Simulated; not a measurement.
SiH5OF: several calculations on one system

### Relaxation

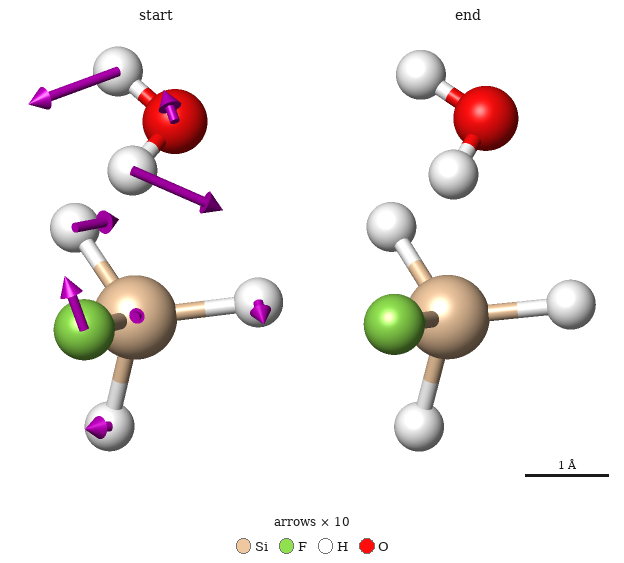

The structure of SiH5OF before (left) and after (right) a relaxation, at one scale. The purple arrows give the displacements, magnified 10 times.

The picture is a ball-and-stick view, seen from a free direction.

The run was meant to prepare an end point of a later path (reaction) calculation, from a guessed geometry; whether the relaxed structure still is that end point isn't judged here.

All numbers below come from RKS PBE/def2-SVP.

The input:
```yaml
crystal:
  periodic: [false, false, false]
  atoms:
    - { symbol: Si, position_ang: [0.281729, 0.035573, -0.102791] }
    - { symbol: F, position_ang: [0.212617, -0.0738, 1.515422] }
    - { symbol: H, position_ang: [1.753454, 0.024202, -0.429271] }
    - { symbol: H, position_ang: [-0.300634, 1.321943, -0.595353] }
    - { symbol: H, position_ang: [-0.335935, -1.180493, -0.727015] }
    - { symbol: O, position_ang: [-2.437348, 0.086839, 0.844884] }
    - { symbol: H, position_ang: [-2.724537, -0.827022, 0.666276] }
    - { symbol: H, position_ang: [-1.900346, -0.016943, 1.671148] }
basis:
  gaussian: { orbitals: def2-SVP }
hamiltonian:
  xc: pbe
relax:
  f_tol: 0.03
  max_steps: 50
```

Run as
```bash
dft run input.yaml --threads 1 --pin off --max-ram 2048MiB --backend cpu --events-out ev --progress --plain --runs-dir out
```

**What changed between the two?**

The energy falls by 0.59 kcal/mol in 7 geometry steps. Largest force component: 1 eV/Å at the start, 0.023 eV/Å at the end. The largest move after the best rigid fit is that of H7, 0.13 Å. Largest moves by element: H 0.13 Å, F 0.07 Å, O 0.04 Å, Si 0.02 Å. Near-neighbour distances that change, for instance: Si1–F2 1.623 → 1.658 Å, O6–H8 0.991 → 0.979 Å.

### Relaxation

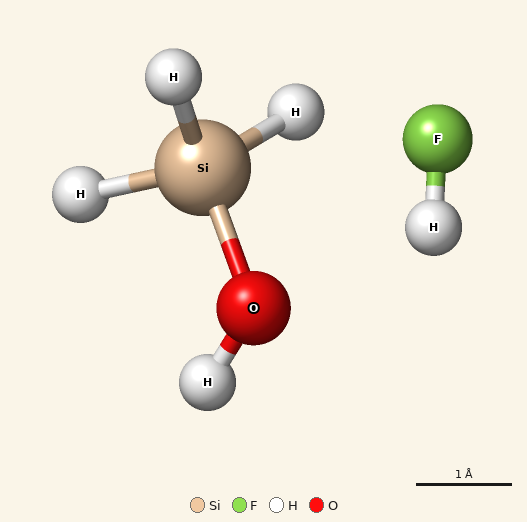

Starting structure of SiH$_{5}$OF. A ball-and-stick model, seen at a tilt.

The run was meant to prepare an end point of a later path (reaction) calculation, from a guessed geometry; whether the relaxed structure still is that end point isn't judged here.

All numbers below come from RKS PBE/def2-SVP.

The input:
```yaml
crystal:
  periodic: [false, false, false]
  atoms:
    - { symbol: Si, position_ang: [-0.411304, -0.114576, -0.39026] }
    - { symbol: F, position_ang: [0.017376, 0.755095, 2.231148] }
    - { symbol: H, position_ang: [0.84013, -0.747733, 0.138142] }
    - { symbol: H, position_ang: [-0.247147, 1.367079, -0.55136] }
    - { symbol: H, position_ang: [-0.693755, -0.707021, -1.754395] }
    - { symbol: O, position_ang: [-1.751166, -0.459416, 0.579475] }
    - { symbol: H, position_ang: [-2.406495, -1.058495, 0.193549] }
    - { symbol: H, position_ang: [-0.798639, 0.335367, 2.397] }
basis:
  gaussian: { orbitals: def2-SVP }
hamiltonian:
  xc: pbe
relax:
  f_tol: 0.03
  max_steps: 50
```

Command:
```bash
dft run input.yaml --threads 1 --pin off --max-ram 2048MiB --backend cpu --events-out ev --progress --plain --runs-dir out
```

Predict the outcome.

Answer. Over 12 accepted moves (15 points after the start) the energy falls by 4.26 kcal/mol. The largest force component goes from 0.51 to 0.027 eV/Å. The line search rejected the trial steps at points 3, 8, 11 of the run, counted from 0. The forces were under the threshold at step 13 (counted from 0), but the run went on from there. The largest move after the best rigid fit is that of H7, 0.56 Å. By element the largest moves are H 0.56 Å, F 0.35 Å, O 0.20 Å, Si 0.09 Å. Near-neighbour distances that change, for instance: Si1–O6 1.690 → 1.714 Å, F2–H8 0.933 → 0.956 Å, Si1–H5 1.514 → 1.506 Å, Si1–H4 1.499 → 1.492 Å. Bond angles that change, for instance: H4–Si1–O6 110.5° → 105.7°, H4–Si1–H5 108.1° → 110.4°. Among other motions, groups turn about Si1–O6 by about 45°.

The structure at the end:

```xyz
8

Si   -0.3763   -0.1036   -0.4729
F    -0.2402    0.7023    2.4650
H     0.8144   -0.9000   -0.0246
H    -0.0779    1.3578   -0.5196
H    -0.7993   -0.5957   -1.8314
O    -1.6998   -0.2716    0.6027
H    -2.0909   -1.1633    0.6450
H    -0.9810    0.3444    1.9791
```

The end point in the same view:

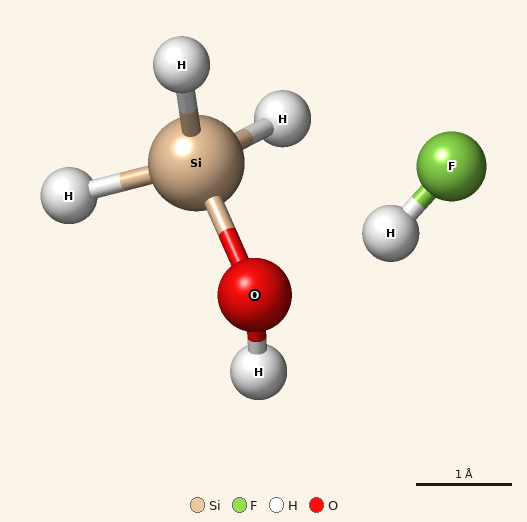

Limits of the set-up: the start holds two separate molecules, 2.2 Å apart at their closest, whose relative position is a soft coordinate and is computed without a dispersion correction.

### Path

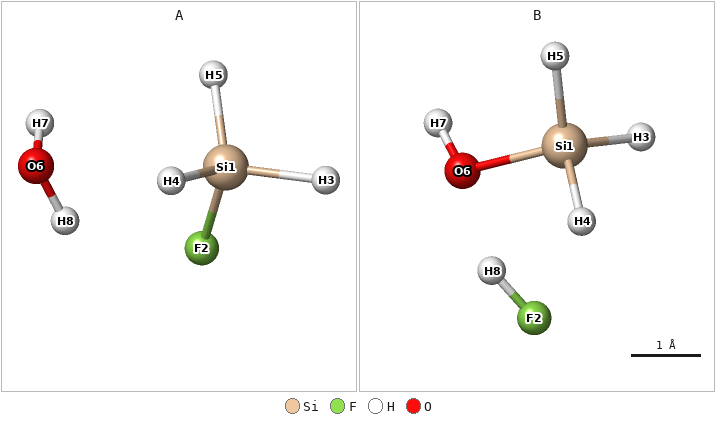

The two relaxed end points of a path for SiH$_{5}$OF. The picture is a ball-and-stick view, seen at a tilt.

Theory: RKS PBE/def2-SVP.

Run with 9 movable images; climbing image; force threshold 0.05 eV/Å; iteration limit 60.

Start:
```xyz
8

Si    0.2801    0.0346   -0.1215
F     0.1556   -0.1136    1.5255
H     1.7586    0.0054   -0.3964
H    -0.2830    1.3426   -0.5751
H    -0.3474   -1.1489   -0.7930
O    -2.4644    0.0566    0.8268
H    -2.6738   -0.8946    0.7679
H    -1.8766    0.0882    1.6091
```

End:
```xyz
8

Si   -0.3124   -0.1125   -0.4462
F    -0.4736    0.8320    2.4489
H     0.9051   -0.7769    0.1275
H    -0.1399    1.3664   -0.5456
H    -0.5851   -0.7007   -1.8049
O    -1.6951   -0.3521    0.5375
H    -2.0090   -1.2728    0.5967
H    -1.1408    0.3871    1.9292
```

Q: What barrier does the band find between them, and by what path?

A: The energy climbs by 0.94 eV to image 6 and then falls by 0.64 eV, so the end point sits at +0.30 eV. Breaking: O6–H8 (0.98 → 1.12 at the top → 1.67 Å), Si1–F2 (1.66 → 1.95 at the top → 3.05 Å). Forming: F2–H8 (2.04 → 1.27 at the top → 0.96 Å), Si1–O6 (2.90 → 1.90 at the top → 1.71 Å). The band converged in 13 iterations. The largest component of the band force went from 4.2 to 0.037 eV/Å. The climbing image converged on the top of the path. Its vibrational analysis gives one imaginary mode (487i cm⁻¹), as a transition state must have.

Energies of the converged images:

```
image  path (Å)  E (eV)
    0      0.00   0.000
    1      0.46   0.025
    2      0.92   0.085
    3      1.38   0.237
    4      1.84   0.515
    5      2.30   0.750
    6      2.76   0.941
    7      3.07   0.741
    8      3.39   0.460
    9      3.70   0.325
   10      4.02   0.303
```

The geometry at the top of the path:

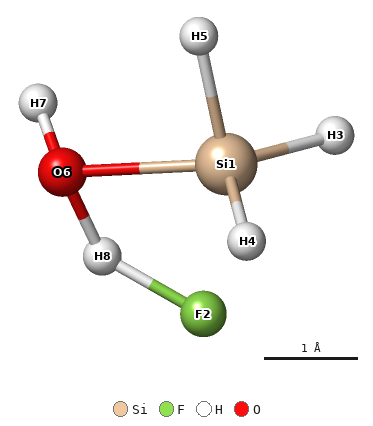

Wall-clock times: PBE/def2-SVP relaxation (2 runs, 8 atoms), 17 to 32 s each; PBE/def2-SVP vibrational analysis, 52 s; PBE/def2-SVP path search (8 atoms), 3.5 min. They ran on one thread of Arm Neoverse V1. The times give a sense of scale, and aren't a controlled comparison. The hosts were shared, and the program was a development build.
